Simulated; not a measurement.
A series of calculations on SiH4O3

**1. Relaxation**

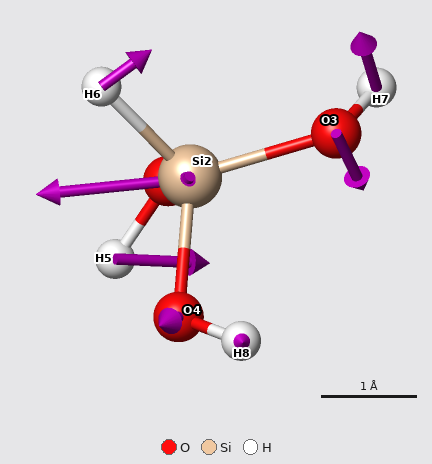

This is a relaxation of SiH₄O₃. The starting structure is drawn; purple arrows show the displacements, magnified 3 times. The two geometries are superimposed by the best rigid fit.

Style: ball-and-stick. Shown from a free direction.

The run was meant to prepare an end point of a later path (hydrogen shift) calculation, from a guessed geometry; whether the relaxed structure still is that end point isn't judged here.

All numbers below come from RKS r2SCANh-D4/cc-pVDZ. (no spin polarisation; force threshold 0.02 eV/Å; at most 50 steps)

> What did the optimiser do to the structure, and how much energy did it gain?

The energy falls by 0.497 eV in 21 accepted moves (27 points after the start). Largest force component: 3.9 eV/Å at the start, 0.0058 eV/Å at the end. The line search rejected the trial steps at points 6, 9, 14, 17, 21, 24 of the run, counted from 0. The largest move after the best rigid fit is that of an O atom, 0.47 Å. By element the largest moves are O 0.47 Å, H 0.38 Å, Si 0.05 Å. Among the contacts that change: O–Si 1.592 → 1.668 Å, H–O 1.033 → 0.965 Å, O–Si 1.618 → 1.676 Å, H–Si 1.472 → 1.483 Å. Among the angles between lasting bonds that change: O–Si–O 106.4° → 114.5°, O–Si–H 110.9° → 104.0°, Si–O–H 115.9° → 113.4°. Among other motions, groups turn about O–Si by about 70°, O–Si by about 50°. Cost: 32 s on 2 threads of Intel(R) Xeon(R) 6975P-C (Granite Rapids), with other jobs on the host, peak memory 0.19 GiB.

**2. Relaxation**

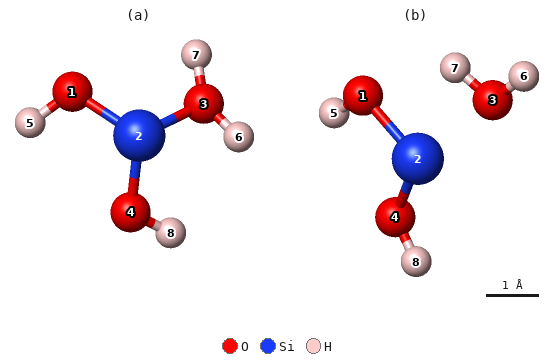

The structure of SiH4O3 before (left) and after (right) a relaxation, at one scale.

Style: ball-and-stick. Shown at a tilt.

The run was meant to prepare an end point of a later path (hydrogen shift) calculation, from a guessed geometry; whether the relaxed structure still is that end point isn't judged here.

The calculation used an electronic-structure code, RKS r2SCANh-D4/cc-pVDZ. Set-up: no spin polarisation; force threshold 0.02 eV/Å; at most 50 steps.

**Summarise the run.**

The energy falls by 82.5 kcal/mol in 12 accepted moves (13 points after the start). Largest force component: 5.6 eV/Å at the start, 0.017 eV/Å at the end. The line search rejected the trial step at point 8 of the run, counted from 0. The largest move after the best rigid fit is that of H6, 1.19 Å. Largest moves by element: H 1.19 Å, Si 0.57 Å, O 0.41 Å. Among the contacts that change: Si2–H6 2.001 → 2.732 Å, Si2–O3 1.618 → 2.307 Å, Si2–O4 1.592 → 1.708 Å, O1–Si2 1.623 → 1.723 Å. Bonds break, among them: Si2–O3 (1.62 → 2.31 Å). Bond angles that change, for instance: H6–O3–H7 144.2° → 103.9°, O1–Si2–O4 108.6° → 95.3°, Si2–O4–H8 115.9° → 113.7°. Among other motions, groups turn about Si2–O4 by about 50°.

**3. Path**

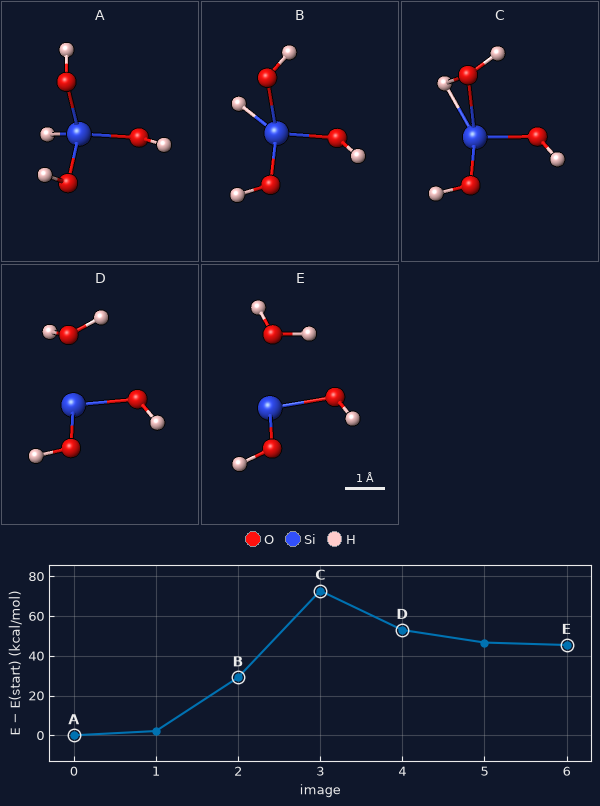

A nudged-elastic-band calculation for SiH₄O₃. Images are numbered from 0 (start) to 6 (end). Frames A to E are images 0, 2, 3, 4, 6. Style: ball-and-stick. Shown at a tilt.

The calculation used RKS r2SCANh-D4/cc-pVDZ. Set-up: 5 movable images; climbing image; force threshold 0.05 eV/Å; iteration limit 60; starting path through a guess of the saddle point.

Question: What happens along the path, and what is the barrier?

Answer: Breaking: H–Si (1.48 → 2.73 Å), O–Si (1.68 → 2.31 Å). Forming: H–O (2.61 → 0.97 Å). Forward barrier 72.7 kcal/mol, backward barrier 27.3 kcal/mol, with image 3 at the top; the reaction energy is +45.4 kcal/mol. The band is converged. At the top, the vibrational analysis gives one imaginary mode (1389i cm⁻¹), as a transition state must have.

The run took 67 s on 2 threads of Intel(R) Xeon(R) 6975P-C (Granite Rapids) (shared host), peak memory 0.19 GiB.
